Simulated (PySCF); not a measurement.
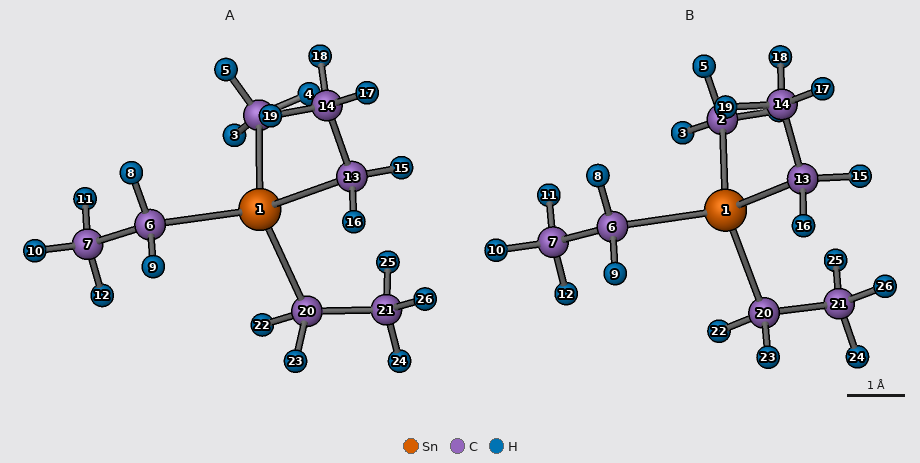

Two geometries of C$_{7}$H$_{18}$Sn, drawn at one scale. One is the start of a relaxation, the other its converged end. Style: ball-and-stick. Shown from a free direction.

These are results of PySCF 2.14.0, density-fitted response routines, PBE0-D3(BJ)/def2-SVP geometry optimisation, gas phase, not measurements. 

Q: Which of the two is the end point?

A: Structure B is the relaxed one. The start comes from GFN2-xTB. Its atoms were then displaced at random by about 0.03 Å. Over 14 geometry steps the energy falls by 1.406 eV. H4 moves most after the best rigid fit: 0.37 Å. Largest moves by element: H 0.37 Å, C 0.21 Å, Sn 0.15 Å. Some distances before and after: Sn1–C13 2.400 → 2.170 Å, C2–H4 0.985 → 1.100 Å, C20–H22 1.182 → 1.102 Å, C6–H9 1.023 → 1.102 Å. Bond angles that change, for instance: H15–C13–H16 114.6° → 106.3°, C20–C21–H25 104.3° → 111.8°, C6–Sn1–C20 115.5° → 110.0°.

Time and hardware: the PBE0-D3(BJ)/def2-SVP geometry optimisation behind this (26 atoms in its input) took 18 min of wall time on one thread of Intel Xeon at 2.5 GHz, with a peak memory of 1 GiB. The host was shared, so the time is rough.
